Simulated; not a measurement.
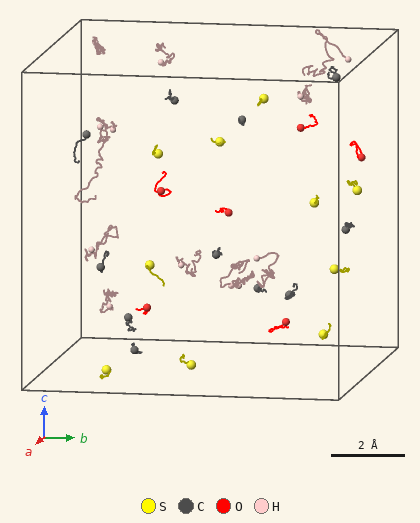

First-principles dynamics of a periodic cell with 5 CS2 + 6 H2CO at 1.344 g/cm³, 225 fs long. Lines trace each atom's path, in the colour of its element; spheres stand at the starting positions. Seen slightly off an axis in the simulation cell.

Level of theory: DFT PBE, scalar-relativistic, plane waves, PAW. Set-up: plane-wave cutoff 420 eV; k-point mesh 1 × 1 × 1; Fermi-Dirac smearing 0.02 eV; low-accuracy preset; Langevin thermostat (NVT); set temperature 300 K; time step 0.75 fs; friction 0.02 per fs.

**What do the traces tell about the motion?**

Root-mean-square distances from the starting positions over the second half, with the common drift of all atoms taken out: H 0.94 Å, O 0.52 Å, C 0.37 Å, S 0.33 Å. The heavy atoms stay within a fraction of a molecule's size of their starting places, while the hydrogen atoms travel further, as molecules turn; so short a run doesn't tell a liquid from a solid. The mean temperature in the second half is 275 K (standard deviation 21 K). The potential energy still changes at the end, so equilibrium isn't shown. The potential energy in the second half lies on average 30.5 meV per atom above the first frame.

Limits of the set-up: the program's low-accuracy preset was used.

Cost: the PBE dynamics run behind this (39 atoms in its input) took 9.1 min (wall time) on one thread of AMD EPYC 9R45 (Zen 5), with a peak memory of 0.67 GiB. Command: `dft run input.yaml --threads 1 --pin off --max-ram 3072MiB --backend cpu --events-out ev --progress --plain --runs-dir out`. The host was shared, and the program was a development build.
